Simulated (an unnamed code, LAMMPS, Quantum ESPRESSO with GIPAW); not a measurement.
# What 43Ca NMR sees in a model borate glass

The model is a borate glass of 42 atoms, B12Ca6O24, relaxed by DFT.

```
B Ca O
1.0
     8.30479   -0.22230    0.17943
    -0.22230    7.64604   -0.13116
     0.17943   -0.13116    7.43739
B Ca O
12 6 24
Direct
  0.80197 0.44858 0.00014
  0.89048 0.14827 0.15378
  0.24618 0.53937 0.05630
  0.70232 0.94018 0.00648
  0.71762 0.08694 0.46160
  0.19997 0.13629 0.24853
  0.64666 0.66230 0.20983
  0.32830 0.30103 0.83411
  0.90114 0.82852 0.53148
  0.61902 0.32194 0.72033
  0.96940 0.60916 0.75481
  0.49237 0.82568 0.46394
  0.95113 0.18492 0.76492
  0.28867 0.50630 0.50179
  0.50388 0.20984 0.17430
  0.05396 0.80346 0.13426
  0.34919 0.91854 0.84035
  0.92219 0.43283 0.36024
  0.75252 0.15666 0.28075
  0.03023 0.13864 0.26205
  0.45399 0.33463 0.70086
  0.55189 0.67625 0.36678
  0.28794 0.24641 0.35630
  0.96699 0.78060 0.69201
  0.84287 0.99545 0.54651
  0.68409 0.38515 0.87363
  0.89679 0.72741 0.38135
  0.86775 0.99666 0.02296
  0.90169 0.59504 0.92935
  0.23475 0.66484 0.93380
  0.21556 0.17744 0.79468
  0.17633 0.55480 0.22650
  0.59749 0.03378 0.92480
  0.36096 0.78889 0.56848
  0.70912 0.50069 0.17082
  0.56452 0.99161 0.45692
  0.90846 0.31196 0.05142
  0.26959 0.01427 0.13395
  0.64979 0.78687 0.08527
  0.71505 0.25676 0.58010
  0.01958 0.47224 0.64815
  0.33552 0.38935 0.00197
```

Atoms are numbered through the whole cell, in this order.

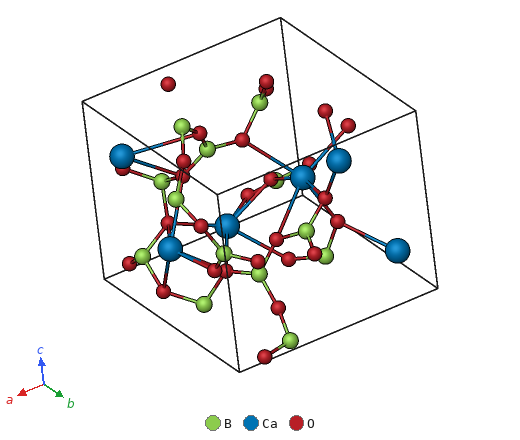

The relaxed model (boron green, calcium blue, oxygen red). Bonds to atoms that aren't drawn are left out. Some periodic images of atoms are drawn too.

```
atom  surroundings  mean bond (Å)
Ca13         Ca[7]          2.452
Ca14         Ca[6]          2.407
Ca15         Ca[8]          2.533
Ca16         Ca[7]          2.416
Ca17         Ca[5]          2.296
Ca18         Ca[8]          2.456
```

Estimate the calculated NMR parameters of the sites listed (PBEsol; shieldings by GIPAW, field gradients by a separate PAW run).

σ_iso holds no macroscopic shape term. C_Q is for 43Ca.

```
atom  σ_iso (ppm)  span (ppm)  C_Q (MHz)   η_Q
Ca13         1064          93       3.53  0.06
Ca14         1052         108       6.52  0.36
Ca15         1049         145       5.42  0.43
Ca16         1034          73      -3.14  0.67
Ca17         1027          78       4.17  0.88
Ca18         1063          52       2.93  0.80
```

The 43Ca classes overlap, and bond length explains only part of their spread (correlation with the shift (read from the shieldings) -0.65 over 6 atoms). A cell this small, quenched at 20 K/ps, samples local units but gives no reliable shares of them. Strain and the lack of motion tend to raise the couplings of tetrahedral and modifier sites above measured ones. The response used a single k-point, (¼, ¼, ¼). In tests on three oxide cells of about 25 atoms that left errors of 1 to 3.5 ppm on Si and Al, under 1 ppm on B, Li and H and 5 to 12 ppm on O (r.m.s., against a shifted 2×2×2 mesh); other nuclei were not tested. Spans missed by up to 10 ppm on Si and Al and by tens of ppm on O, so none are given for anions.

Wall times in the study that this comes from, which may hold more runs than are used here (PBEsol, CaB2O4, 42 atoms), on shared hosts:

| program | run | k-mesh | cutoff | hardware | wall time |
| --- | --- | --- | --- | --- | --- |
| unnamed code | SCF and fields at the nuclei | 2×2×2 | 420 eV | 4 threads of Arm Neoverse V1 | 26 s |

Each time is that of one step. Some steps read the files of earlier runs, which need not all be listed here.

[Logs are printed without paths, hosts, clocks, repeated set-up lines and the standing remarks that a program may print on its own settings, such as how far it seeks lower states.]

[Hosts, paths, dates, database ids (printed as entryN), source tags and the programs' standing remarks are cut or masked in the printed files.]

[Where a shifted k mesh is named, it is that of the shielding runs; field gradients and relaxations by the unnamed code can have run on the unshifted mesh.]

[This study's Quantum ESPRESSO runs used a patched development version (8.0dev).]
